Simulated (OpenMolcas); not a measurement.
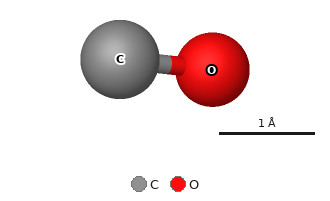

The input geometry (ball-and-stick view, seen at a tilt).

## CO: vibrational levels from the curve calculation

The run: vibrational levels from the curve calculation of CO, SMILES [C-]#[O+]. Method and program: CASPT2/ANO-RCC-VDZP, DKH2 (OpenMolcas 26.06).

The geometry comes from this level: PBE0-D4/def2-TZVP.

Input
```
&VIBROT
RoVibrational
Atoms = 0 C 0 O
Potential
1.69886 -112.88933886
1.78390 -112.98869773
1.86894 -113.05201995
1.95209 -113.09306515
2.03712 -113.11677357
2.12216 -113.12667472
2.20720 -113.12632117
2.29224 -113.11852089
2.37728 -113.10517484
2.48310 -113.08308073
2.61160 -113.05045499
2.75900 -113.00809115
3.07836 -112.91925261
3.60938 -112.81857224
4.24621 -112.74842133
5.09470 -112.69557121
6.36838 -112.66346565
Plot=1.70 6.37 0.1
Grid = 199
Range = 1.699 6.368
Vibrations = 3
Rotations = 0 3
Orbital = 0
```

Launch command:
```bash
export MOLCAS_MEM=1860
pymolcas step4.inp > step4.log
```

The program's output
```
--- Start Module: vibrot ---

                                              &VIBROT

                       available to each process: 1.9 GB of memory, 1 thread

 Vibration-Rotation spectrum for the CO   molecule.

 Rotational quantum number range   0  3
 Electronic angular momentum       0
 Vibrational quantum number range  0  2
 Mass of atom  12 C    21874.661835 au
 Mass of atom  16 O    29156.945699 au
 Reduced mass          12498.103786 au

 Statistics for numerical integration
 Number of steps           199
 Step length               0.006673
 Radial integration range  1.699000  6.368000 au
 logarithmic range         0.530040  1.851285

 Spectroscopic constants will be computed
 Matrix elements of operators will not be computed

 Potential read from input
       R(au)     E(au)
     1.698860 -112.889339
     1.783900 -112.988698
     1.868940 -113.052020
     1.952090 -113.093065
     2.037120 -113.116774
     2.122160 -113.126675
     2.207200 -113.126321
     2.292240 -113.118521
     2.377280 -113.105175
     2.483100 -113.083081
     2.611600 -113.050455
     2.759000 -113.008091
     3.078360 -112.919253
     3.609380 -112.818572
     4.246210 -112.748421
     5.094700 -112.695571
     6.368380 -112.663466
 A plot file of the potential will be generated
 Generating plot file:VIBPLT0

 Scaling parameter for potential:    1.000000

 extremum points
                        R(au)         Value
 Min point         2.160016   -113.127604
 Extrapolated value at infinity  -112.625280

 Eigenstates

  Vib. q.n.   Rot. q.n.    Energy
      0           0      0.004938
      1           0      0.014725
      2           0      0.024420
      0           1      0.004955
      1           1      0.014742
      2           1      0.024437
      0           2      0.004990
      1           2      0.014776
      2           2      0.024471
      0           3      0.005041
      1           3      0.014827
      2           3      0.024521

     Rotational constants for vibrational quantum number  0
     B= 1.873381E+00 cm-1     D= 5.655818E-06 cm-1
     Observed and computed term values (cm-1)
       1        3.746739E+00        3.746739E+00        3.896145E-09
       2        1.124008E+01        1.124008E+01       -2.164528E-09
       3        2.247975E+01        2.247975E+01        4.329195E-10

     Rotational constants for vibrational quantum number  1
     B= 1.857757E+00 cm-1     D= 5.606125E-06 cm-1
     Observed and computed term values (cm-1)
       1        3.715491E+00        3.715491E+00        5.144276E-10
       2        1.114634E+01        1.114634E+01       -2.858052E-10
       3        2.229227E+01        2.229227E+01        5.714540E-11

     Rotational constants for vibrational quantum number  2
     B= 1.843055E+00 cm-1     D= 5.537368E-06 cm-1
     Observed and computed term values (cm-1)
       1        3.686089E+00        3.686089E+00        1.670428E-10
       2        1.105813E+01        1.105813E+01       -9.277201E-11
       3        2.211587E+01        2.211587E+01        1.862333E-11

     Rotational constants B(nv) and D(nv) in cm-1
       1        1.873381E+00        5.655818E-06
       2        1.857757E+00        5.606125E-06
       3        1.843055E+00        5.537368E-06

     Spectroscopic constants De= 5.688608E-06 cm-1  Betae=-5.922492E-08 cm-1
     Observed and computed D values
       0        5.655818E-06        5.658995E-06       -3.177430E-09
       1        5.606125E-06        5.599770E-06        6.354860E-09
       2        5.537368E-06        5.540546E-06       -3.177430E-09

     Spectroscopic constants Be,Alphae and Gammae
     Be= 1.881539E+00 cm-1    Alphae= 1.654646E-02 cm-1    Gammae= 4.612474E-04
     Observed and computed B values
       0        1.873381E+00        1.873381E+00       -7.327472E-15
       1        1.857757E+00        1.857757E+00       -4.218847E-15
       2        1.843055E+00        1.843055E+00       -8.881784E-15

     Vibrational constants we  = 2.175164E+03 cm-1
                           wexe=-1.559239E+01 cm-1
                           weye= 1.226874E+00 cm-1
     Observed and computed band origins
       0        1.083837E+03        1.083837E+03       -9.140422E-11
       1        3.231803E+03        3.231803E+03       -4.079084E-10
       2        5.359626E+03        5.359626E+03       -1.090484E-09

     Spectroscopic constants for C O

     Range of J-values used in fit  0  3
     Range of v-values used in fit  0  2

     Re(a)                 1.1430
     De(ev)               13.6689
     D0(ev)               13.5346
     we(cm-1)        2.175164E+03
     wexe(cm-1)     -1.559239E+01
     weye(cm-1)      1.226874E+00
     Be(cm-1)        1.881539E+00
     Alphae(cm-1)    1.654646E-02
     Gammae(cm-1)    4.612474E-04
     Dele(cm-1)      5.688608E-06
     Betae(cm-1)    -5.922492E-08

     Max deviation in term values is  9.15E-07 cm(-1)

     Term values(observed and computed) in cm(-1)

 J-value         0                     1                     2                     3

 v-value
     0   1083.84   1083.84     1087.58   1087.58     1095.08   1095.08     1106.32   1106.32
     1   3231.80   3231.80     3235.52   3235.52     3242.95   3242.95     3254.10   3254.10
     2   5359.63   5359.63     5363.31   5363.31     5370.68   5370.68     5381.74   5381.74

     observed G-values in cm(-1)

     v      G(v)     deltaG(v+1/2)
     0    1083.84
                       2147.97
     1    3231.80
                       2127.82
     2    5359.63
--- Stop Module: vibrot /rc=_RC_ALL_IS_WELL_ ---

.##################.
.# Happy landing! #.
.##################.

    Timing: Wall=0.02 User=0.01 System=0.01
```

Results in brief

```tsv
quantity	value
outcome	converged
total energy	−113.127604 hartree
hardware	1 thread of Intel Xeon (Granite Rapids), 64 GiB of memory available, shared host
peak memory	0.083 GiB
```

Time and hardware: the OpenMolcas run behind this (2 atoms in its input) took 0.16 s of wall time on one thread of Intel Xeon 6975P-C (Granite Rapids). The machine was shared, so the time is rough.
